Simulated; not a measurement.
A series of calculations on BH4OF

**1. Relaxation**

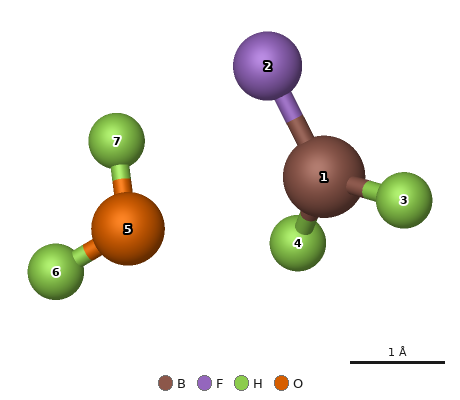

BH4OF, before the relaxation. The picture is a ball-and-stick view, seen at a tilt.

The run was meant to prepare an end point of a later path (reaction) calculation, from a guessed geometry; whether the relaxed structure still is that end point isn't judged here.

Level of theory: RHF/def2-SVPD.

The input:
```yaml
crystal:
  periodic: [false, false, false]
  atoms:
    - { symbol: B, position_ang: [0.047168, 0.40484, -0.036576] }
    - { symbol: F, position_ang: [-0.018616, 0.420858, 1.288499] }
    - { symbol: H, position_ang: [1.121482, 0.503302, -0.545426] }
    - { symbol: H, position_ang: [-0.981494, 0.38825, -0.646795] }
    - { symbol: O, position_ang: [0.100474, -2.13172, 0.542608] }
    - { symbol: H, position_ang: [-0.615847, -2.734786, 0.437671] }
    - { symbol: H, position_ang: [-0.011367, -1.704344, 1.404619] }
basis:
  gaussian: { orbitals: def2-SVPD }
hamiltonian:
  xc: hf
relax:
  f_tol: 0.03
  max_steps: 50
```

Command:
```bash
dft run input.yaml --threads 1 --pin off --max-ram 2048MiB --backend cpu --events-out ev --progress --plain --runs-dir out
```

Where does the relaxation end?

Over 21 accepted moves (24 points after the start) the energy falls by 8.34 kJ/mol. Largest force component: 1.1 eV/Å at the start, 0.017 eV/Å at the end. The line search rejected the trial steps at points 12, 14, 16 of the run, counted from 0. The forces were under the threshold at step 11 (counted from 0), but the run went on from there. The atom that moves furthest after the best rigid fit is H7 (0.44 Å). By element the largest moves are H 0.44 Å, F 0.28 Å, O 0.23 Å, B 0.14 Å. Some distances before and after: B1–O5 2.602 → 2.242 Å, O5–H7 0.969 → 0.945 Å, B1–F2 1.327 → 1.335 Å. Cost: 23 s on 1 thread of Arm Neoverse V2, on a shared host, peak memory 0.14 GiB.

The structure at the end:

```xyz
7

B     0.0098    0.2787    0.0160
F    -0.1535    0.6691    1.2825
H     1.1148    0.3089   -0.4373
H    -0.9701    0.1794   -0.6650
O     0.0796   -1.9105    0.4934
H    -0.7348   -2.3657    0.3474
H     0.2960   -2.0135    1.4076
```

After the run, drawn alike:

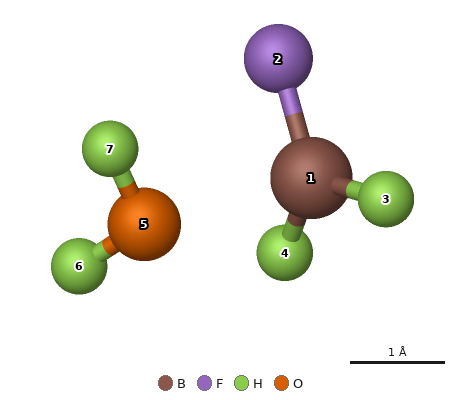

Limits of the set-up: Hartree-Fock leaves out electron correlation.

**2. Relaxation**

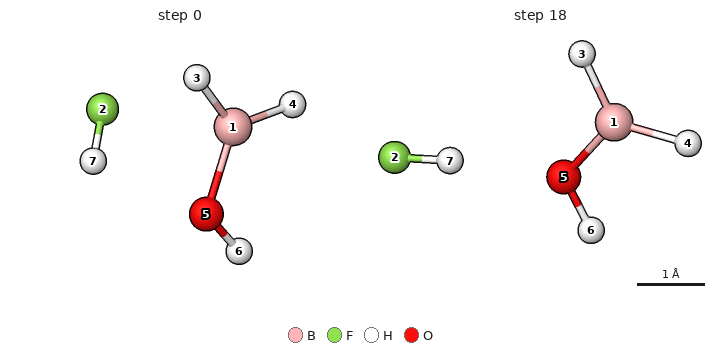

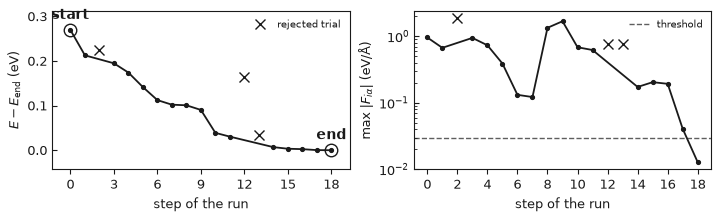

First and last geometry of a relaxation of BH4OF, with the history of the run. The picture is a ball-and-stick view, seen from a free direction.

The run was meant to prepare an end point of a later path (reaction) calculation, from a guessed geometry; whether the relaxed structure still is that end point isn't judged here.

The calculation used RHF/def2-SVPD. (no spin polarisation; force threshold 0.03 eV/Å; at most 50 steps)

Question: Did the run converge, and what did it change?

Answer: It converged. The energy falls by 0.270 eV in 15 accepted moves (18 points after the start). The largest force component goes from 0.96 to 0.013 eV/Å. The line search rejected the trial steps at points 2, 12, 13 of the run, counted from 0. The largest move after the best rigid fit is that of H4, 1.40 Å. By element the largest moves are H 1.40 Å, F 1.26 Å, O 0.84 Å, B 0.36 Å. Near-neighbour distances that change, for instance: B1–O5 1.381 → 1.354 Å.

```json
{"step": "0", "E − E(0), eV": "0.0000", "largest force component, eV/Å": "0.9638", "note": ""}
{"step": "1", "E − E(0), eV": "-0.0568", "largest force component, eV/Å": "0.6736", "note": ""}
{"step": "2", "E − E(0), eV": "-0.0449", "largest force component, eV/Å": "1.8938", "note": "rejected"}
{"step": "3", "E − E(0), eV": "-0.0746", "largest force component, eV/Å": "0.9501", "note": ""}
{"step": "4", "E − E(0), eV": "-0.0955", "largest force component, eV/Å": "0.7359", "note": ""}
{"step": "5", "E − E(0), eV": "-0.1279", "largest force component, eV/Å": "0.3911", "note": ""}
{"step": "6", "E − E(0), eV": "-0.1572", "largest force component, eV/Å": "0.1322", "note": ""}
{"step": "7", "E − E(0), eV": "-0.1674", "largest force component, eV/Å": "0.1225", "note": ""}
{"step": "8", "E − E(0), eV": "-0.1687", "largest force component, eV/Å": "1.3472", "note": ""}
{"step": "9", "E − E(0), eV": "-0.1792", "largest force component, eV/Å": "1.6911", "note": ""}
{"step": "10", "E − E(0), eV": "-0.2305", "largest force component, eV/Å": "0.6871", "note": ""}
{"step": "11", "E − E(0), eV": "-0.2390", "largest force component, eV/Å": "0.6241", "note": ""}
{"step": "12", "E − E(0), eV": "-0.1051", "largest force component, eV/Å": "0.7590", "note": "rejected"}
{"step": "13", "E − E(0), eV": "-0.2356", "largest force component, eV/Å": "0.7622", "note": "rejected"}
{"step": "14", "E − E(0), eV": "-0.2626", "largest force component, eV/Å": "0.1736", "note": ""}
{"step": "15", "E − E(0), eV": "-0.2662", "largest force component, eV/Å": "0.2050", "note": ""}
{"step": "16", "E − E(0), eV": "-0.2671", "largest force component, eV/Å": "0.1936", "note": ""}
{"step": "17", "E − E(0), eV": "-0.2692", "largest force component, eV/Å": "0.0408", "note": ""}
{"step": "18", "E − E(0), eV": "-0.2695", "largest force component, eV/Å": "0.0128", "note": ""}
```

Limits of the set-up: the start holds two separate molecules, 2.2 Å apart at their closest, whose relative position is a soft coordinate and is computed without a dispersion correction; Hartree-Fock leaves out electron correlation.

**3. Path**

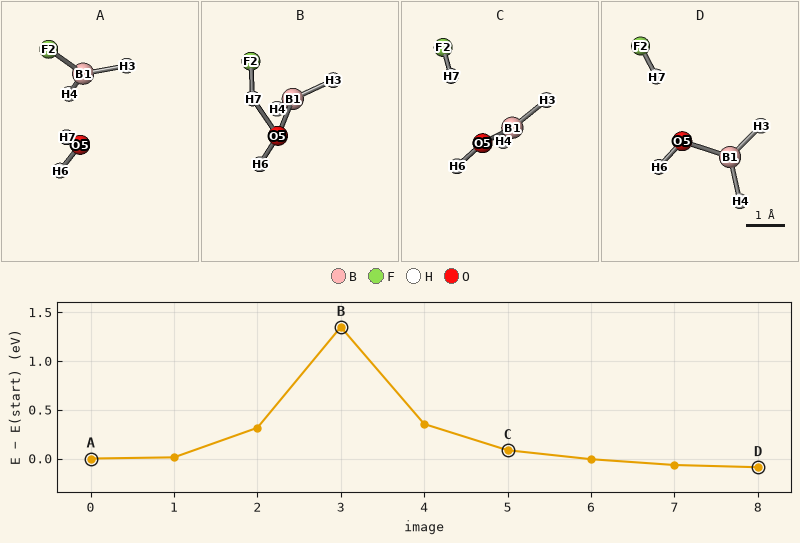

NEB run on BH4OF, made up at the start of BH₂F and H₂O. Images are numbered from 0 (start) to 8 (end). Frames A to D are images 0, 3, 5, 8. Style: ball-and-stick. Shown from a free direction.

Method: RHF/def2-SVPD. Settings: 7 movable images; climbing image; force threshold 0.05 eV/Å; iteration limit 60; starting path through a guess of the saddle point.

**Describe the mechanism and the energy profile.**

The energy climbs by 1.35 eV to image 3 and then falls by 1.44 eV, so the end point sits at −0.09 eV. Breaking: B1–F2 (1.34 → 1.67 at the top → 3.78 Å), O5–H7 (0.95 → 1.22 at the top → 1.85 Å). Forming: B1–O5 (2.24 → 1.51 at the top → 1.35 Å), F2–H7 (2.72 → 1.12 at the top → 0.91 Å). The band is converged. At the top, the vibrational analysis gives one imaginary mode (1602i cm⁻¹), as a transition state must have.

Limits of the set-up: the start holds two separate molecules, 2.2 Å apart at their closest, whose relative position is a soft coordinate and is computed without a dispersion correction; Hartree-Fock leaves out electron correlation.

The run took 83 s on 1 thread of Arm Neoverse V2, with other jobs on the host, peak memory 0.14 GiB.
